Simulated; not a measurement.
```xyz
8
charge 1, multiplicity 1
C     0.1431    0.4525    0.2267
C    -0.2233   -0.6312   -0.2368
Si    0.6503    1.9533    0.8676
N    -0.6033   -1.7546   -0.7173
H     1.8629    2.5966    0.3431
H    -0.1300    2.5891    1.9382
H    -0.0824   -2.2111   -1.4559
H    -1.4351   -2.2173   -0.3720
```

What structure does this define?

It has 8 atoms: 2 carbon, 4 hydrogen, 1 nitrogen and 1 silicon (C2H4NSi(+)). All atoms lie on one plane. Coordination: 2 C linear; 1 Si trigonal planar; 1 N trigonal planar.

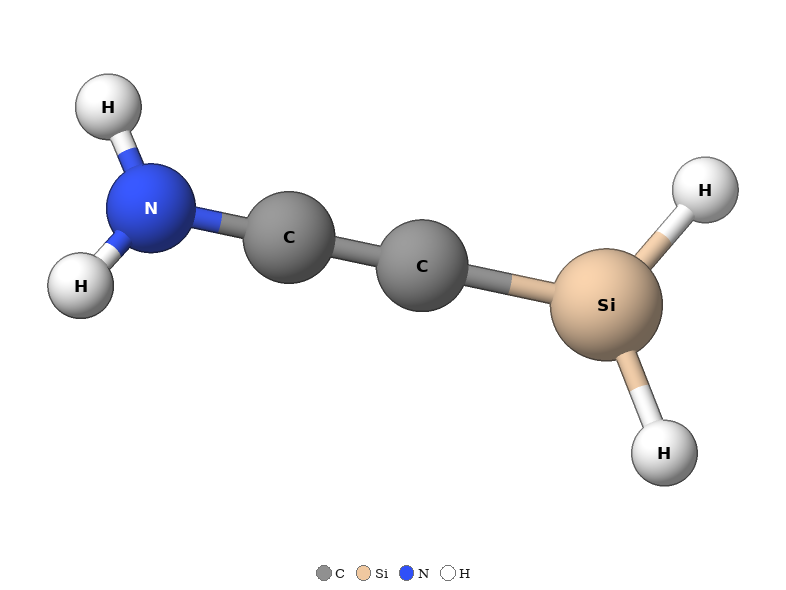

Figure made from data computed with an electronic-structure code.

Run time: the PBE0-D4/def2-TZVPP run behind this (8 atoms in its input) took 3.9 s on 2 threads of Intel Xeon Platinum 8259CL. The host was shared with other jobs. The program was a development build.
